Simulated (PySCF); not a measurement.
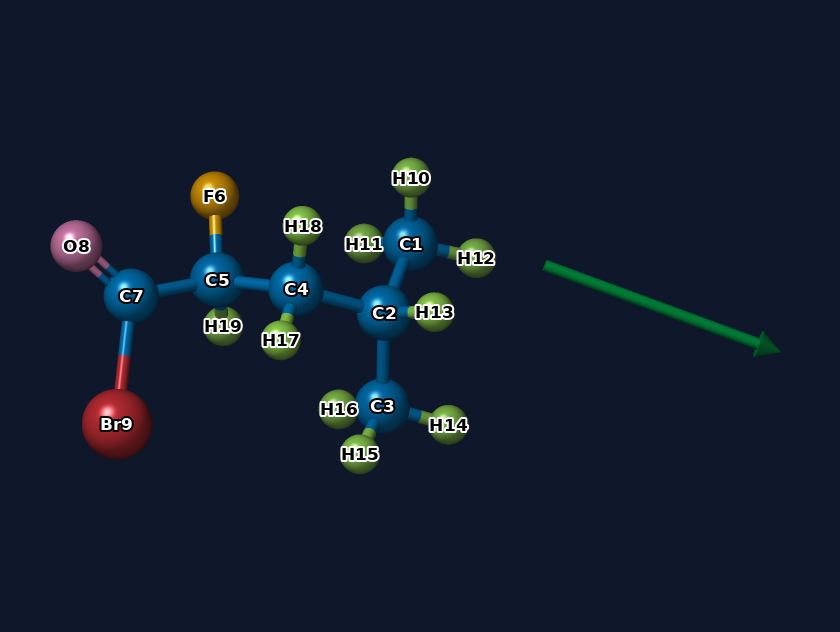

The arrow beside the molecule shows the direction of the dipole moment, from the negative to the positive end (its length means nothing). The computed structure is the end point of a GFN2-xTB optimisation. No frequency run is at hand to confirm it as a minimum. Method: PBE0/pcSseg-1, gas phase (PySCF 2.14.0).

Estimate the dipole moment.

3.19 D; it points from the side of O8 to the side of H14 (the outermost atoms at the two ends).

The geometry is semi-empirical. Around Br such bond lengths and angles can be off by a tenth of an ångström or more and by several degrees, and values that hang on the shape move with them.

The PBE0/pcSseg-1 NMR shielding run behind this (19 atoms in its input) took 2.4 min on one thread (processor not recorded).
